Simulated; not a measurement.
# S3− (doublet): geometry and frequencies at several levels

Wanted for S3− (doublet): geometry and frequencies at several levels. Charge -1. Spin multiplicity 2.

Program: an electronic-structure code. Level of theory: the levels named in each step. These are calculated values, not measurements.

## Step 1: The structure to begin with

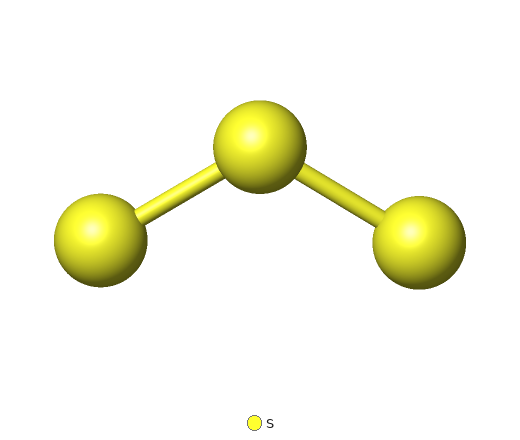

The starting structure, seen from a chosen angle (sulfur yellow).

Structure file:

```xyz
3

S    -1.6775   -0.3515   -0.0036
S     0.0012    0.7080   -0.0029
S     1.6764   -0.3565    0.0065
```

## Step 2: A rough first relaxation, PBE-D4/def2-SVPD

This run stands in another session on the same molecule. It ended at:

```xyz
3

S    -1.7265   -0.3598   -0.0037
S     0.0012    0.7248   -0.0030
S     1.7254   -0.3650    0.0067
```

## Step 3: Relaxation, PBE0-D4/def2-TZVPPD

This run stands in another session on the same molecule. It ended at:

```xyz
3

S    -1.6778   -0.3504   -0.0036
S     0.0011    0.7059   -0.0029
S     1.6768   -0.3555    0.0065
```

## Step 4: Frequencies, PBE0-D4/def2-TZVPPD

File input.yaml:

```yaml
crystal:
  periodic: [false, false, false]
  atoms:
    - { symbol: S, position_ang: [-1.67777781, -0.35037989, -0.0036153] }
    - { symbol: S, position_ang: [0.00112148, 0.70587268, -0.00292127] }
    - { symbol: S, position_ang: [1.67676633, -0.35549278, 0.00653658] }
magnetization:
  spin_polarized: true
  initial_magnetization: 1
total_charge: -1
basis:
  gaussian: { orbitals: def2-TZVPPD.json }
hamiltonian:
  xc: pbe0
  dispersion: d4
phonons: {}
```

The run is started by

```bash
dft run input.yaml --threads 2 --pin off --max-ram 5120MiB --backend cpu --events-out ev --progress --plain --runs-dir out
```

The log of the run, cut to the lines that bear on the results:

```text
Warning: RAYON_NUM_THREADS=2 ignored (pool sized by the plan → 2); use --threads N
[...]
Functional definition: PBE0
[...]
1068 factors; their error is unknown
[...]
mean field -32498.04509996 eV, -1194.2811294575 hartree, gradient 3.1e-5 eV, S^2 0.756088; 0 other end points of the search recorded, 0 dependent functions left out
[...]
reference -32498.04513590 eV, -1194.2811307783 hartree; 25, 24 occupied and 128, 129 virtual orbitals, 1068 factors
[...]
1068 factors; their error is unknown
mean field -32498.04507795 eV, -1194.2811286486 hartree, gradient 2.3e-6 eV, S^2 0.756089; 0 other end points of the search recorded, 0 dependent functions left out
[...]
reference -32498.04511389 eV, -1194.2811299694 hartree; 25, 24 occupied and 128, 129 virtual orbitals, 1068 factors
[...]
1068 factors; their error is unknown
mean field -32498.04508036 eV, -1194.2811287371 hartree, gradient 2.5e-6 eV, S^2 0.756087; 0 other end points of the search recorded, 0 dependent functions left out
[...]
reference -32498.04511630 eV, -1194.2811300579 hartree; 25, 24 occupied and 128, 129 virtual orbitals, 1068 factors
[...]
1068 factors; their error is unknown
[...]
mean field -32498.04505554 eV, -1194.2811278249 hartree, gradient 2.3e-6 eV, S^2 0.756087; 0 other end points of the search recorded, 0 dependent functions left out
[...]
reference -32498.04509147 eV, -1194.2811291455 hartree; 25, 24 occupied and 128, 129 virtual orbitals, 1068 factors
[...]
1068 factors; their error is unknown
mean field -32498.04509775 eV, -1194.2811293762 hartree, gradient 2.7e-6 eV, S^2 0.756088; 0 other end points of the search recorded, 0 dependent functions left out
[...]
reference -32498.04513370 eV, -1194.2811306971 hartree; 25, 24 occupied and 128, 129 virtual orbitals, 1068 factors
[...]
1068 factors; their error is unknown
mean field -32498.04505800 eV, -1194.2811279153 hartree, gradient 1.1e-6 eV, S^2 0.756087; 0 other end points of the search recorded, 0 dependent functions left out
[...]
reference -32498.04509394 eV, -1194.2811292361 hartree; 25, 24 occupied and 128, 129 virtual orbitals, 1068 factors
[...]
1068 factors; their error is unknown
mean field -32498.04505493 eV, -1194.2811278026 hartree, gradient 1.1e-6 eV, S^2 0.756089; 0 other end points of the search recorded, 0 dependent functions left out
[...]
reference -32498.04509087 eV, -1194.2811291234 hartree; 25, 24 occupied and 128, 129 virtual orbitals, 1068 factors
Total energy: -32498.14368587 eV, -1194.2847524229 hartree
Atom 0 at    -1.677778    -0.350380    -0.003615 Å, force    -0.000049    -0.000078     0.000000 eV/Å
Atom 1 at     0.001121     0.705873    -0.002921 Å, force     0.000000     0.000156    -0.000001 eV/Å
Atom 2 at     1.676766    -0.355493     0.006537 Å, force     0.000049    -0.000078     0.000000 eV/Å
Dipole moment:     0.000336     0.218612    -0.000905 e Å
Vibrations: 232.71 553.92 599.80 cm⁻¹, zero-point energy 0.085947 eV
```

Run time: 64 s. Hardware: 2 threads of Intel Xeon at 2.50GHz (Skylake/Cascade Lake), shared host; peak memory 0.46 GiB.

Harmonic frequencies (cm⁻¹; negative: imaginary): 233, 554, 600.

## Step 5: Relaxation, PBE-D4/def2-TZVPPD

input.yaml: that of step 4 with these lines changed.

```diff
@@ -13,4 +13,6 @@
 hamiltonian:
-  xc: pbe0
+  xc: pbe
   dispersion: d4
-phonons: {}
+relax:
+  f_tol: 0.002
+  max_steps: 150
```

The run is started by

```bash
dft run input.yaml --threads 2 --pin off --max-ram 5120MiB --backend cpu --events-out ev --progress --plain --runs-dir out
```

The log of the run, cut to the lines that bear on the results:

```text
Warning: RAYON_NUM_THREADS=2 ignored (pool sized by the plan → 2); use --threads N
[...]
Functional definition: PBE
[...]
954 factors; their error is unknown
[...]
mean field -32495.80114720 eV, -1194.1986657146 hartree, gradient 6.9e-5 eV, S^2 0.752235; 3 other end points of the search recorded, 0 dependent functions left out
[...]
reference -32495.80119156 eV, -1194.1986673446 hartree; 25, 24 occupied and 128, 129 virtual orbitals, 954 factors
relax step   1: F+E_penalty+E_count = -32495.91801911 eV  Δ(F+E_penalty+E_count) = +0.000e0 eV  max|allowed force component| = 5.336e-1 eV/Å  Δτ_max = 0.0000 Å  (82 SCF iters, accepted)
[...]
relax step   3: F+E_penalty+E_count = -32495.93407541 eV  Δ(F+E_penalty+E_count) = -6.997e-4 eV  max|allowed force component| = 2.580e-2 eV/Å  Δτ_max = 0.0111 Å  (30 SCF iters, accepted)
[...]
relax step   4: F+E_penalty+E_count = -32495.93410896 eV  Δ(F+E_penalty+E_count) = -3.355e-5 eV  max|allowed force component| = 2.148e-4 eV/Å  Δτ_max = 0.0019 Å  (28 SCF iters, accepted)
954 factors; their error is unknown
[...]
mean field -32495.81829277 eV, -1194.1992958024 hartree, gradient 1.2e-5 eV, S^2 0.752220; 4 other end points of the search recorded, 0 dependent functions left out
[...]
reference -32495.81833743 eV, -1194.1992974437 hartree; 25, 24 occupied and 128, 129 virtual orbitals, 954 factors
Total energy: -32495.93415363 eV, -1194.2035536105 hartree
Atom 0 at    -1.707498    -0.352022    -0.003698 Å, force     0.000215     0.000055     0.000000 eV/Å
Atom 1 at     0.001127     0.709248    -0.002935 Å, force    -0.000000    -0.000110     0.000000 eV/Å
Atom 2 at     1.706481    -0.357226     0.006633 Å, force    -0.000215     0.000055    -0.000001 eV/Å
Dipole moment:     0.000334     0.217273    -0.000899 e Å
```

Run time: 55 s. Hardware: 2 threads of Intel Xeon at 2.50GHz (Skylake/Cascade Lake), shared host; peak memory 0.36 GiB.

Relaxation path:

| step | energy from step 1 (eV) | largest force component (eV/Å) |
| --- | --- | --- |
| 1 | 0.0000 | 0.5336 |
| 2 | -0.0154 | 0.1056 |
| 3 | -0.0161 | 0.0258 |
| 4 | -0.0161 | 0.0002 |

Step 1 is the start.

Before: Bond lengths: S1–S2 1.984 Å, S2–S3 1.984 Å. Angles: S1–S2–S3 115.5°.

After: Bond lengths: S1–S2 2.011 Å, S2–S3 2.011 Å. Angles: S1–S2–S3 116.1°.

## Step 6: Frequencies, PBE-D4/def2-TZVPPD

File input.yaml:

```yaml
crystal:
  periodic: [false, false, false]
  atoms:
    - { symbol: S, position_ang: [-1.70749816, -0.35202237, -0.00369825] }
    - { symbol: S, position_ang: [0.00112668, 0.70924823, -0.00293524] }
    - { symbol: S, position_ang: [1.70648149, -0.35722585, 0.0066335] }
magnetization:
  spin_polarized: true
  initial_magnetization: 1
total_charge: -1
basis:
  gaussian: { orbitals: def2-TZVPPD.json }
hamiltonian:
  xc: pbe
  dispersion: d4
phonons: {}
```

The run is started by

```bash
dft run input.yaml --threads 2 --pin off --max-ram 5120MiB --backend cpu --events-out ev --progress --plain --runs-dir out
```

The log of the run, cut to the lines that bear on the results:

```text
Warning: RAYON_NUM_THREADS=2 ignored (pool sized by the plan → 2); use --threads N
[...]
[... 1 set-up line as earlier in the session ...]
[...]
954 factors; their error is unknown
[...]
mean field -32495.81829277 eV, -1194.1992958024 hartree, gradient 7.4e-5 eV, S^2 0.752220; 3 other end points of the search recorded, 0 dependent functions left out
[...]
reference -32495.81833743 eV, -1194.1992974437 hartree; 25, 24 occupied and 128, 129 virtual orbitals, 954 factors
[...]
954 factors; their error is unknown
mean field -32495.81827344 eV, -1194.1992950921 hartree, gradient 1.7e-6 eV, S^2 0.752220; 0 other end points of the search recorded, 0 dependent functions left out
[...]
reference -32495.81831810 eV, -1194.1992967334 hartree; 25, 24 occupied and 128, 129 virtual orbitals, 954 factors
[...]
954 factors; their error is unknown
[...]
mean field -32495.81825765 eV, -1194.1992945120 hartree, gradient 7.8e-7 eV, S^2 0.752219; 0 other end points of the search recorded, 0 dependent functions left out
[...]
reference -32495.81830232 eV, -1194.1992961535 hartree; 25, 24 occupied and 128, 129 virtual orbitals, 954 factors
[...]
954 factors; their error is unknown
mean field -32495.81825361 eV, -1194.1992943635 hartree, gradient 1.3e-6 eV, S^2 0.752221; 0 other end points of the search recorded, 0 dependent functions left out
[...]
reference -32495.81829827 eV, -1194.1992960047 hartree; 25, 24 occupied and 128, 129 virtual orbitals, 954 factors
Total energy: -32495.93415363 eV, -1194.2035536105 hartree
Atom 0 at    -1.707498    -0.352022    -0.003698 Å, force     0.000214     0.000054     0.000000 eV/Å
Atom 1 at     0.001127     0.709248    -0.002935 Å, force    -0.000000    -0.000108     0.000000 eV/Å
Atom 2 at     1.706481    -0.357226     0.006633 Å, force    -0.000214     0.000054    -0.000001 eV/Å
Dipole moment:     0.000334     0.217272    -0.000899 e Å
Vibrations: 217.72 513.82 550.12 cm⁻¹, zero-point energy 0.079453 eV
```

Run time: 49 s. Hardware: 2 threads of Intel Xeon at 2.50GHz (Skylake/Cascade Lake), shared host; peak memory 0.36 GiB.

Harmonic frequencies (cm⁻¹; negative: imaginary): 218, 514, 550.

## Step 7: Relaxation, r2SCAN-D4/def2-TZVPPD

File input.yaml:

```yaml
crystal:
  periodic: [false, false, false]
  atoms:
    - { symbol: S, position_ang: [-1.67777781, -0.35037989, -0.0036153] }
    - { symbol: S, position_ang: [0.00112148, 0.70587268, -0.00292127] }
    - { symbol: S, position_ang: [1.67676633, -0.35549278, 0.00653658] }
magnetization:
  spin_polarized: true
  initial_magnetization: 1
total_charge: -1
basis:
  gaussian: { orbitals: def2-TZVPPD.json }
hamiltonian:
  xc: r2scan
  dispersion: d4
relax:
  f_tol: 0.002
  max_steps: 150
```

The run is started by

```bash
dft run input.yaml --threads 2 --pin off --max-ram 5120MiB --backend cpu --events-out ev --progress --plain --runs-dir out
```

The log of the run, cut to the lines that bear on the results:

```text
Warning: RAYON_NUM_THREADS=2 ignored (pool sized by the plan → 2); use --threads N
[...]
Functional definition: r2SCAN
[...]
954 factors; their error is unknown
[...]
mean field -32507.26173553 eV, -1194.6198345672 hartree, gradient 5.5e-5 eV, S^2 0.755302; 0 other end points of the search recorded, 0 dependent functions left out
[...]
reference -32507.26178117 eV, -1194.6198362446 hartree; 25, 24 occupied and 128, 129 virtual orbitals, 954 factors
relax step   1: F+E_penalty+E_count = -32507.28552800 eV  Δ(F+E_penalty+E_count) = +0.000e0 eV  max|allowed force component| = 2.523e-1 eV/Å  Δτ_max = 0.0000 Å  (36 SCF iters, accepted)
[...]
relax step   3: F+E_penalty+E_count = -32507.28931317 eV  Δ(F+E_penalty+E_count) = -4.859e-4 eV  max|allowed force component| = 2.925e-3 eV/Å  Δτ_max = 0.0072 Å  (39 SCF iters, accepted)
[...]
relax step   4: F+E_penalty+E_count = -32507.28931345 eV  Δ(F+E_penalty+E_count) = -2.762e-7 eV  max|allowed force component| = 4.401e-5 eV/Å  Δτ_max = 0.0001 Å  (27 SCF iters, accepted)
954 factors; their error is unknown
mean field -32507.26555723 eV, -1194.6199750123 hartree, gradient 3.4e-5 eV, S^2 0.755279; 1 other end points of the search recorded, 0 dependent functions left out
[...]
reference -32507.26560291 eV, -1194.6199766910 hartree; 25, 24 occupied and 128, 129 virtual orbitals, 954 factors
Total energy: -32507.28935913 eV, -1194.6208497159 hartree
Atom 0 at    -1.693174    -0.350195    -0.003663 Å, force     0.000037     0.000022     0.000000 eV/Å
Atom 1 at     0.001121     0.705551    -0.002920 Å, force    -0.000000    -0.000044     0.000000 eV/Å
Atom 2 at     1.692163    -0.355355     0.006583 Å, force    -0.000037     0.000022    -0.000000 eV/Å
Dipole moment:     0.000332     0.216200    -0.000895 e Å
```

Wall time 72 s (2 threads of Intel Xeon at 2.50GHz (Skylake/Cascade Lake), shared host); peak memory 0.28 GiB.

The steps of the relaxation:

```csv
step,energy from step 1 (eV),largest force component (eV/Å)
1,0.0000,0.2523
2,-0.0033,0.0668
3,-0.0038,0.0029
4,-0.0038,0.0000
```

Step 1 is the start.

Before: Bond lengths: S1–S2 1.984 Å, S2–S3 1.984 Å. Angles: S1–S2–S3 115.5°.

After: Bond lengths: S1–S2 1.996 Å, S2–S3 1.996 Å. Angles: S1–S2–S3 116.0°.

(Continued in part 2 of 2.)
